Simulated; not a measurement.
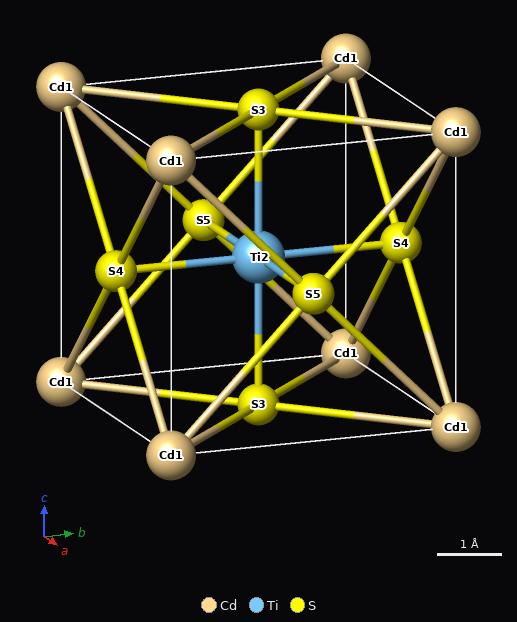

Figure 1. The input geometry (ball-and-stick view of the cell of the calculation, seen slightly off an axis; atoms are numbered from 1 in the order of the input). An atom can appear more than once, as a periodic image.

## Single-point calculation, with input and output: TiCdS₃

System: TiCdS₃ (Pm-3m, 5 atoms in the cell).
Method: DFT PBEsol, scalar-relativistic, plane waves, PAW, no spin polarisation.

Figures and captions count atoms from 1; the log counts them from 0 in places.

### Log
```
Engine: dft, x86_64-unknown-linux-gnu
Pseudopotentials: kind: paw
Pseudopotential: Cd, paw, valence charge 20, recommended cutoff 420 eV (normal), Cd.paw
Pseudopotential: Ti, paw, valence charge 12, recommended cutoff 420 eV (normal), Ti.paw
Pseudopotential: S, paw, valence charge 6, recommended cutoff 420 eV (normal), S.paw
Functional definition: PBEsol
  exchange = pbesol_x
  correlation = pbesol_c
Crystal: 5 atoms, lattice volume = 108.983 Å³
Basis set: ecut = 420 eV, 2103 PW (Γ), exchange–correlation on 64×64×64 points (8 copies of the dense FFT grid, shifted against one another)
Bands: 30, of which v1, the nominal top of the filled ones, is band 25 counted from 1 (24 counted from 0)
Symmetry: 48 space group operations
Space group: Pm-3m (ITA 221), of the structure as read, at distance tolerance 4.8e-5 Å
k-points: 10 of 64
Non-local potential: Cd, projectors of the file, l = 0: 3, l = 1: 2, l = 2: 2, l = 3: 1
Non-local potential: Ti, projectors of the file, l = 0: 3, l = 1: 2, l = 2: 3, l = 3: 1
Non-local potential: S, projectors of the file, l = 0: 2, l = 1: 2, l = 2: 2
PAW form: soft (Blöchl's): semilocal exchange-correlation on the pseudo side does not see the compensation charge
PAW frozen core: Cd, regenerated for the run's functional, and the local potential with it (the file was generated under x = pbe(κ = 0.804, μ = 0.2195149727645171), c = pbe(β = 0.06672455060314922))
PAW frozen core: Ti, regenerated for the run's functional, and the local potential with it (the file was generated under x = pbe(κ = 0.804, μ = 0.2195149727645171), c = pbe(β = 0.06672455060314922))
PAW frozen core: S, regenerated for the run's functional, and the local potential with it (the file was generated under x = pbe(κ = 0.804, μ = 0.2195149727645171), c = pbe(β = 0.06672455060314922))
PAW one-centre angular grid: Cd, 590 points (default); XC on 64 Gauss nodes
PAW one-centre angular grid: Ti, 590 points (default); XC on 64 Gauss nodes
PAW one-centre angular grid: S, 110 points (default); XC on 64 Gauss nodes
Initial density: superposition of atomic densities (neutral atoms: chi_scale 0, normalization atom), corrected by the library's trained network
Initial wavefunctions: pseudopotential atomic-orbital guess
Functional: x = pbesol(κ = 0.804, μ = 0.12345679012345678), c = pbesol(β = 0.046)
SCF iter   1: F=—  HF=-13315.010214 eV  |F-HF|=—  |Δ(HF+E_count)|=         —  Δρ=4.72e-3  dr2=2.45e-2  ethr=1.77e-3  ⟨swp⟩=5.8  Hψ=1149  notcnv=0
preconditioner: auto → Resta (q_TF=auto, 2.396 Å⁻¹)  ε∞=9.0  [insulator: Δε(μ)=0.234 eV  Ē_g=7.323 eV  σ=0.050 eV  W_gap=0.53  n_scr=26 (ndim 8)  ℏωp=20.7 eV  f_vac=0.000  D(μ)=3.35/eV (n_scr^D=26)  ε∞_Penn≈9.0]
SCF iter   2: F=—  HF=-13315.005595 eV  |F-HF|=—  |Δ(HF+E_count)|=   4.62e-3  Δρ=2.10e-3  dr2=5.45e-3  ethr=4.91e-5  ⟨swp⟩=2.0  Hψ=565  notcnv=0  defer=5
SCF iter   3: F=—  HF=-13315.004139 eV  |F-HF|=—  |Δ(HF+E_count)|=   1.46e-3  Δρ=6.20e-4  dr2=6.94e-4  ethr=1.09e-5  ⟨swp⟩=2.9  Hψ=536  notcnv=0  defer=5
SCF iter   4: F=—  HF=-13315.004016 eV  |F-HF|=—  |Δ(HF+E_count)|=   1.23e-4  Δρ=1.94e-4  dr2=3.93e-5  ethr=1.39e-6  ⟨swp⟩=2.1  Hψ=410  notcnv=0  defer=5
SCF iter   5: F=—  HF=-13315.004295 eV  |F-HF|=—  |Δ(HF+E_count)|=   2.79e-4  Δρ=3.77e-5  dr2=1.81e-6  ethr=7.85e-8  ⟨swp⟩=2.0  Hψ=468  notcnv=0  defer=5
SCF iter   6: F=—  HF=-13315.004295 eV  |F-HF|=—  |Δ(HF+E_count)|=   3.56e-7  Δρ=8.48e-6  dr2=1.24e-7  ethr=3.62e-9  ⟨swp⟩=2.5  Hψ=439  notcnv=0  defer=5
SCF iter   7: F=-13315.004295 eV  HF=-13315.004295 eV  |F-HF|=2.75e-10  |Δ(HF+E_count)|=   2.60e-8  Δρ=2.12e-6  dr2=7.96e-9  ethr=2.00e-10  ⟨swp⟩=5.6  Hψ=901  notcnv=0
SCF 1 converged in 7 iterations: F = -13315.004295 eV  dr2 = 7.96e-9
  greatest PAW one-centre occupation: 1.000 electrons in one spin orbital (limit 2), on the Cd atom at site 0 (counted from 0), in its partial waves of l = 0
SCF converged after 7 iterations
Free energy (F): -13315.004295 eV
Harris-Foulkes:  -13315.004295 eV  (|F-HF|=2.75e-10)
Internal energy: -13315.000378 eV  (E = F + TS)
E sigma→0 (E₀):  -13315.002337 eV
Entropy (-TS):   -0.003917 eV (-0.783 meV/atom)
Fermi energy:    7.351157 eV
--- Per-component energies (eV) ---
  E_band       = -732.113851
  E_kinetic    = 1091.304921
  E_local      = -5249.325880  (includes V_loc(G=0)·N_el)
  E_nonlocal   = 130.943033
  E_hartree    = 2310.412303
  E_xc         = -556.736799
  E_vxc        = -599.554334  (∫ρ·V_xc dr)
  E_paw        = -6789.353589  (= ΣΔE_a)
  E_vpaw       = -726.309319  (= ΣTr[D̂ρ^β])
  E_aug_tail   = 0.000150  (compensation charges beyond the density's cutoff)
  E_ewald      = -4252.911709
  E_core_change = 0.667192  (= ΣΔE_core)
  E_smearing   = -0.003917  (= −TS)
  E_closure    = 0.000000  (closes the sum)
  Σ components = -13315.004295   (vs F -13315.004295, Δ=0.00e0)
--- Forces (eV/Å), atoms counted from 1 ---
  atom   1  Cd    -0.00000000     0.00000000    -0.00000000
  atom   2  Ti     0.00000000    -0.00000000    -0.00000000
  atom   3  S     -0.00000000     0.00000000     0.00000000
  atom   4  S     -0.00000000    -0.00000000     0.00000000
  atom   5  S      0.00000000     0.00000000    -0.00000000
  max |Σ_I F_I| component: 3.46e-29 eV/Å
--- Stress (GPa, compression-positive) ---
       -4.985078       0.000000       0.000000
       -0.000000      -4.985078       0.000000
        0.000000       0.000000      -4.985078
  P = ⅓ Tr σ = -4.9851 GPa (-49.851 kbar)
--- Band table (eV; the first three rows and the last of 10) ---
  k-point 0: bands = ["-94.8580", "-55.9586", "-55.9586", "-55.9586", "-49.9805", "-26.3325", "-26.3325", "-26.3325", "-5.7982", "-4.1647", "-4.1647", "-0.7916", "-0.7916", "-0.7916", "-0.7729", "-0.7729", "3.5031", "3.5031", "3.5031", "6.0169", "6.3797", "6.3797", "6.3797", "6.9962", "6.9962", "6.9962", "7.4301", "7.4301", "7.4301", "8.7922"]
  k-point 1: bands = ["-94.8580", "-55.9586", "-55.9586", "-55.9586", "-49.9805", "-26.3354", "-26.3324", "-26.3324", "-5.5816", "-4.2767", "-4.1391", "-0.8116", "-0.8116", "-0.8046", "-0.7902", "-0.7637", "3.1591", "3.7381", "3.7381", "5.0150", "5.5320", "5.5320", "6.1746", "6.8541", "6.8541", "7.4427", "7.5684", "8.5434", "8.5434", "8.8002"]
  k-point 2: bands = ["-94.8580", "-55.9586", "-55.9585", "-55.9585", "-49.9804", "-26.3382", "-26.3324", "-26.3324", "-5.2783", "-4.4800", "-4.1129", "-0.8371", "-0.8311", "-0.8311", "-0.7889", "-0.7545", "3.2342", "3.7958", "4.2227", "4.2227", "4.6921", "4.6921", "5.9925", "6.9334", "6.9334", "7.4554", "8.8063", "8.8737", "9.1934", "9.1934"]
  k-point 9: bands = ["-94.8580", "-55.9586", "-55.9586", "-55.9586", "-49.9802", "-26.3379", "-26.3379", "-26.3379", "-4.3447", "-4.3447", "-4.3447", "-0.7626", "-0.7626", "-0.7250", "-0.7250", "-0.7250", "1.7994", "3.0105", "3.0105", "3.0105", "3.8231", "3.8231", "5.8326", "7.7603", "7.7603", "7.7603", "9.1942", "9.1942", "9.1942", "13.0930"]
```

This output came from the following input.

### Input file
```yaml
crystal:
  lattice:
    - [4.7766138101, 0.0, 0.0]
    - [0.0, 4.7766138101, 0.0]
    - [0.0, 0.0, 4.7766138101]
  atoms:
    - { symbol: Cd, position: [0.0, 0.0, 0.0] }
    - { symbol: Ti, position: [0.5, 0.5, 0.5] }
    - { symbol: S, position: [0.5, 0.5, 0.0] }
    - { symbol: S, position: [0.5, 0.0, 0.5] }
    - { symbol: S, position: [0.0, 0.5, 0.5] }
basis:
  ecutwfc: 420
kpoints:
  mp_grid: { grid: [4, 4, 4] }
hamiltonian:
  xc: pbesol
scf:
  occupations: { method: gaussian, width: 0.05 }
output:
  forces: true
  stress: true
  eigenvalues: true
```

Command:
```bash
dft run input.yaml --threads 1 --pin off --max-ram 1228MiB --backend cpu --events-out ev --progress --plain --runs-dir out
```

### Results in brief

- outcome: converged
- space group (tolerance 0.01 Å): Pm-3m (221)
- electrons treated: 50
- free energy: −13315.0043 eV
- Fermi energy: 7.351 eV
- gap on the k-point mesh: none (metallic)
- pressure: −4.99 GPa
- largest force (length of the vector): under 0.001 eV/Å
- hardware: 1 thread of Intel Xeon (Granite Rapids), 144 GiB of memory available, shared host
- wall time: 1.2 s
- peak memory: 0.4 GiB
